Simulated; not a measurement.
CH12NO2Si3···H3OSi

The calculation's input:

```
crystal:
  periodic: [false, false, false]
  atoms:
    - {symbol: Si, position_ang: [-0.190418, 0.635371, 0.849300]}
    - {symbol: O, position_ang: [0.823814, -0.121235, -1.024875]}
    - {symbol: Si, position_ang: [1.355364, -1.402034, -1.851972]}
    - {symbol: O, position_ang: [-1.078642, 1.399450, -0.265181]}
    - {symbol: Si, position_ang: [-1.139728, 1.311609, -1.923624]}
    - {symbol: O, position_ang: [-0.358613, -0.925250, 1.250901]}
    - {symbol: Si, position_ang: [-0.999409, -2.364633, 0.789775]}
    - {symbol: C, position_ang: [-0.687335, 1.509350, 2.422017]}
    - {symbol: H, position_ang: [1.800062, 0.749342, -0.135724]}
    - {symbol: N, position_ang: [1.623084, 1.154816, 0.831008]}
    - {symbol: H, position_ang: [1.518071, -2.608164, -0.976459]}
    - {symbol: H, position_ang: [0.445289, -1.793609, -2.967959]}
    - {symbol: H, position_ang: [2.703564, -1.134818, -2.445713]}
    - {symbol: H, position_ang: [0.033051, 1.938113, -2.578899]}
    - {symbol: H, position_ang: [-1.441738, -0.038842, -2.448486]}
    - {symbol: H, position_ang: [-2.315503, 2.171571, -2.245404]}
    - {symbol: H, position_ang: [-2.287153, -2.548450, 1.509341]}
    - {symbol: H, position_ang: [-0.063198, -3.445131, 1.180113]}
    - {symbol: H, position_ang: [-1.255397, -2.396915, -0.670873]}
    - {symbol: H, position_ang: [-0.557567, 2.592839, 2.348335]}
    - {symbol: H, position_ang: [-1.745640, 1.325629, 2.623220]}
    - {symbol: H, position_ang: [-0.124877, 1.149546, 3.288296]}
    - {symbol: H, position_ang: [1.767516, 2.156200, 0.901901]}
    - {symbol: H, position_ang: [2.175501, 0.685446, 1.540959]}
basis:
  gaussian: {orbitals: def2-TZVPP}
hamiltonian: {xc: pbe0, dispersion: d4}
output: {orbitals: {seedname: orbitals}}
```

Launched as:

```sh
dft run in.yaml --threads 4 --pin off --events-out ev --progress --plain --max-ram 66560MiB --backend cuda --devices 0, --max-vram 37GiB
```

A transition-state structure; geometry: PBE0-D4/def2-TZVP.

Level of theory: RKS PBE0-D4/def2-TZVPP.

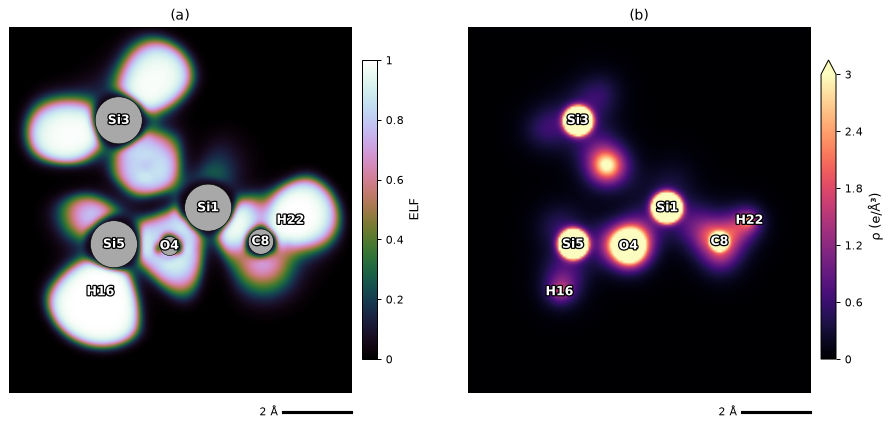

Figure 1. (a) ELF; (b) total electron density on the plane of atoms O4, Si1 and C8. Grey discs cover the atomic cores in the ELF map.

Question: What do the fields say about this system?

Answer: The section cuts through Si, O, C and H sites. Si–O (1.62 Å): the density is about 1.2 e/Å³ at the midpoint; the ELF peaks at about 0.85 between the atoms, as expected for a short, strongly polar bond. C–Si (1.87 Å): ρ at the midpoint is about 1 e/Å³; the ELF peaks at about 0.95 between the atoms; localised, covalent bonding. Si–O (1.66 Å): ρ at the midpoint is about 1.1 e/Å³; the ELF peaks at about 0.85 between the atoms: a polar covalent bond. C–H (1.09 Å): the density is about 1.9 e/Å³ at the midpoint; the ELF climbs to about 1 towards the hydrogen, as it does in any bond to H; a covalent bond by its length. The ELF also peaks beside O4 and O2, away from the bonds: lone-pair regions.

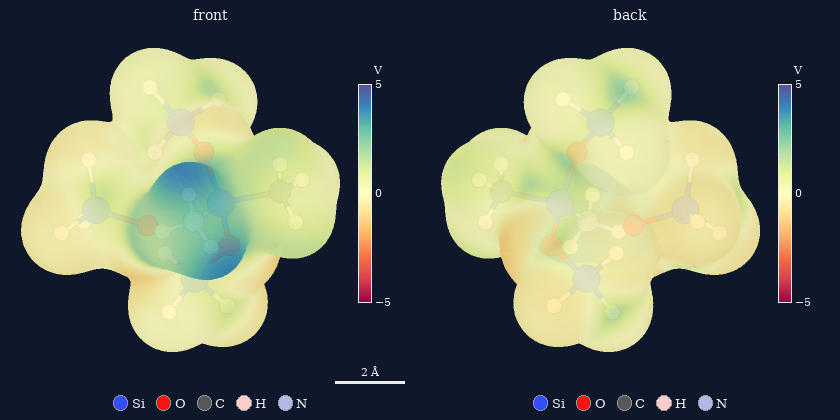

Figure 2. The electrostatic potential painted on the density surface at 0.004 e/bohr³, seen from the front and from behind; red is negative and blue positive.

Question: Where is the surface potential most negative and most positive?

Answer: The most negative region (about −1.1 V) lies over O2 and O4, the most positive (about +4.0 V) over H23 and H24.

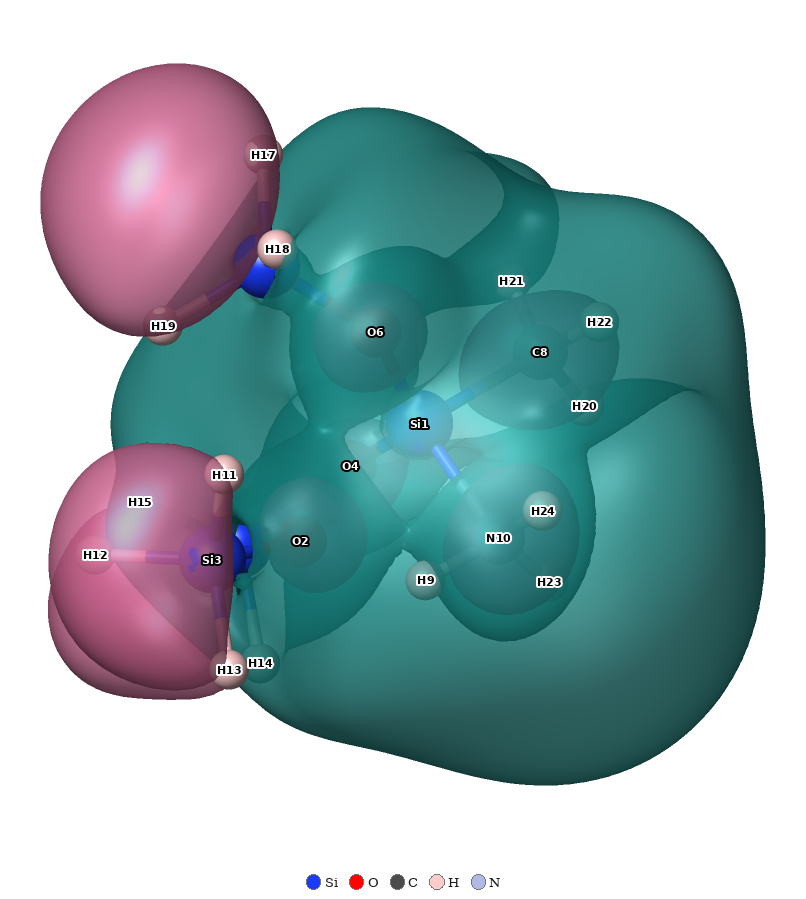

Figure 3. One frontier orbital at ±0.03 Å⁻³ᐟ² (teal and pink are the two phases), seen at a tilt.

Question: Which orbital is it: HOMO or LUMO?

Answer: The LUMO, at −0.36 eV. By Hirshfeld shares it lies mainly on H24 (about 15 %), H23 (about 15 %), N10 (about 10 %), Si7 (about 10 %) and Si1 (about 10 %).

Time and hardware: the PBE0-D4/def2-TZVPP run behind this (24 atoms in its input) took 8 s of wall time on one NVIDIA H100 GPU, with 4 threads of AMD EPYC 7R13. The host and GPU were shared, so the time is rough. The program was a development build.
